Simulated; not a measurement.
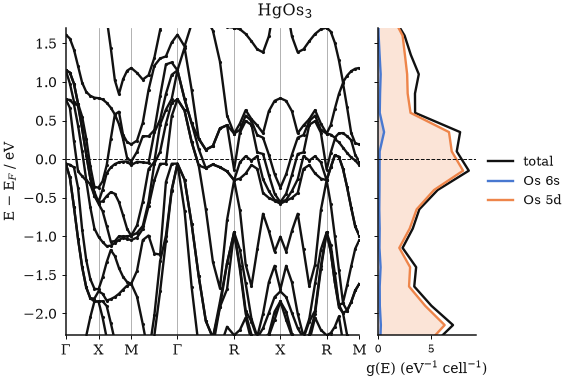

Band structure and density of states of HgOs3, space group Pm-3m (No. 221), 4 atoms in the cell. Computed with an electronic-structure code: DFT with r2SCAN, PAW plane waves, no spin polarisation, 8×8×8 k mesh. Energies are counted from the Fermi level. The path runs straight from each named point to the next. The partial curves are projected on Löwdin-orthogonalised atomic shells.

A metal: 5 bands cross the Fermi level along this path. Bands cross the Fermi level on every line of the path. At R the nearest levels lie 0.14 eV below and 0.33 eV above the Fermi level. The density of states at the Fermi level is about 8 per eV and cell (mean within 0.25 eV), or 2 per atom.

The structure was built from a prototype or by substitution, so it need not be a known phase. The cell is at −33 GPa in this functional. Spin-orbit coupling is left out, which matters for Hg and Os. The run has no spin polarisation, and a density of states this high at the Fermi level may favour a magnetic state.

The run behind this (4 atoms in its input) took 32 s (wall time) on one thread (processor not recorded). The program was a development build.
